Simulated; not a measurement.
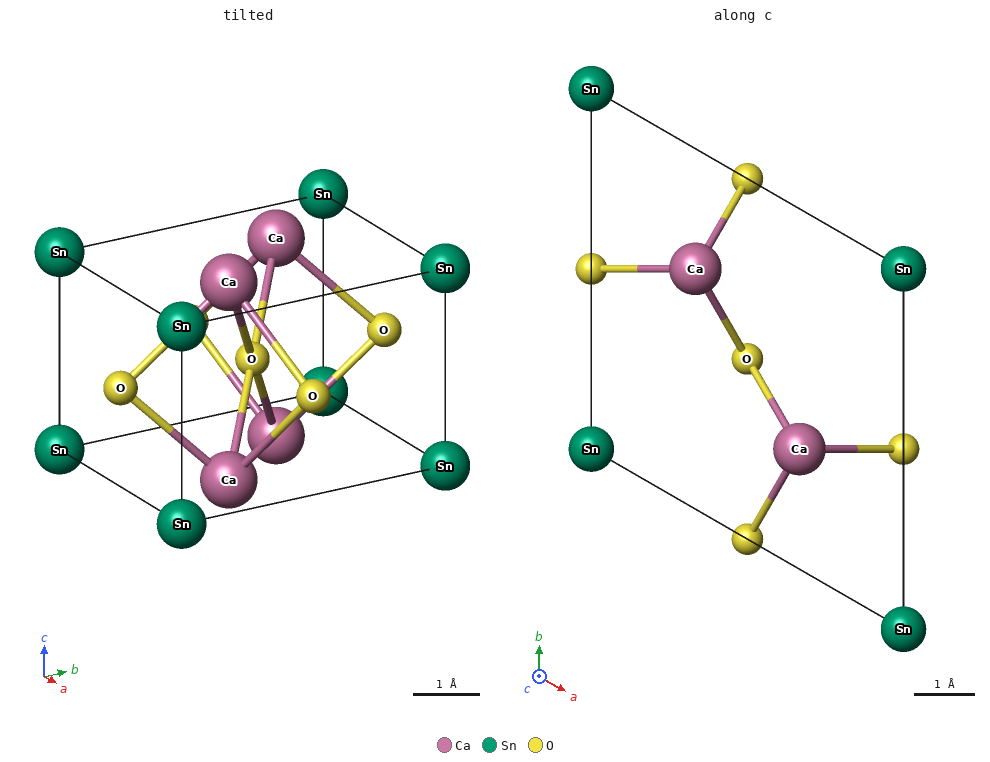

The image is a ball-and-stick drawing of a crystal, viewed slightly off an axis and along the c axis. The outline marks the conventional unit cell. Cell: a = 6.06 Å, b = 6.06 Å, c = 3.09 Å, α = 90.00°, β = 90.00°, γ = 120.00°.

Starting structure: a structure type filled with these elements by a generator (whether the compound takes this form wasn't checked). Earlier steps of the study, as a rule a relaxation of our own, may have changed the cell and positions, so they can lie some per cent off the listed ones. A calculation with the program used it as input.

Explain the picture.

Answer. Formula: Ca2SnO3. Space group P6/mmm (No. 191), lattice primitive hexagonal. Type of structure: CeCo₃B₂ type. With Z = 1, the cell contains 2 Ca, 1 Sn, 3 O. Each Ca is bonded to six O in a trigonal prismatic arrangement at about 2.3 Å. O is surrounded by four Ca in a distorted square planar arrangement at about 2.3 Å. The bonds build a three-dimensional framework; Sn atoms get no bond from the drawing's distance rule.

Method used: unnamed code, DFT PBE, scalar-relativistic, plane waves, PAW. It ran with an energy cutoff of 420 eV, a 12×12×12 sampling of the Brillouin zone, Gaussian smearing of 0.1 eV, no spin polarisation.

What is the band gap, if any?

Answer. A metal: bands cross the Fermi level.

State the Bader charges by element.

Answer. Ca +1.48 e; Sn +0.72 e; O -1.23 e.

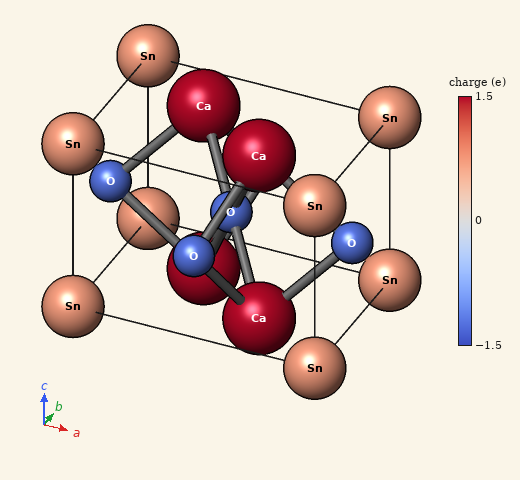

The atoms coloured by those charges. The run's cell of 6 atoms is drawn.

Do the forces and the stress vanish for this geometry?

Answer. Yes. All forces vanish to within 0.01 eV/Å. The pressure is 0.0 GPa, close to zero.

Time and hardware: the PBE single point behind this (6 atoms in its input) took 3.3 min on one thread of Intel Xeon at 2.5 GHz (Skylake/Cascade Lake), with a peak memory of 0.82 GiB. Command: `dft run input.yaml --threads 1 --pin off --max-ram 2560MiB --backend cpu --events-out ev --progress --plain --runs-dir out`. The host was shared, so the time is rough. The program was a development build.
